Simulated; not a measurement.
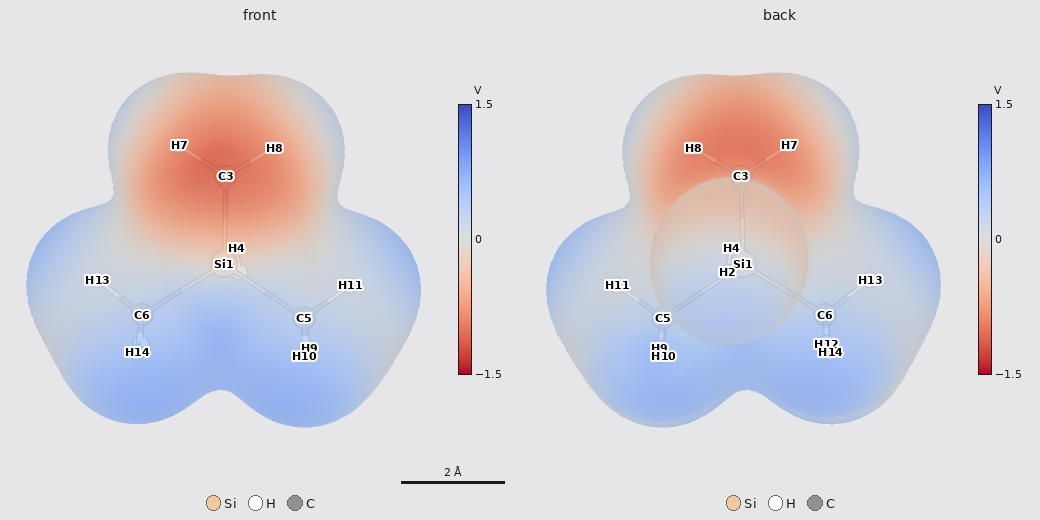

Figure 1: C₃H₈Si···H₂. The electrostatic potential painted on the density surface at 0.001 e/bohr³, seen from the front and from behind; red is negative and blue positive.

These are results of an electronic-structure code, RKS PBE-D4/def2-SVP, not measurements.

```xyz
14

Si    0.1319    0.4917   -0.1269
H     0.2132   -3.0300   -0.0853
C     1.4204    0.6817   -1.2523
H     0.5071   -2.3930   -0.4079
C     0.4145    0.3388    1.7262
C    -1.6709    0.3876   -0.6519
H     1.2444    0.7732   -2.3356
H     2.4725    0.7457   -0.9321
H     0.0429   -0.6372    2.1034
H    -0.1211    1.1360    2.2826
H     1.4950    0.4144    1.9600
H    -2.1092   -0.5921   -0.3689
H    -1.7619    0.5069   -1.7493
H    -2.2791    1.1763   -0.1623
```

> Where is the surface potential most negative and most positive?

The most negative region (about −1.0 V, or −23 kcal/mol for a unit charge) lies over the π face of C3, the most positive (about +0.6 V, or +14 kcal/mol for a unit charge) over Si1, H10, H12 and H14.

Time and hardware: the PBE-D4/def2-SVP relaxation behind this (14 atoms in its input) took 14 s (wall time) on 2 threads of Intel Xeon Platinum 8488C (Sapphire Rapids), with a peak memory of 0.17 GiB. The host was shared, and the program was a development build.
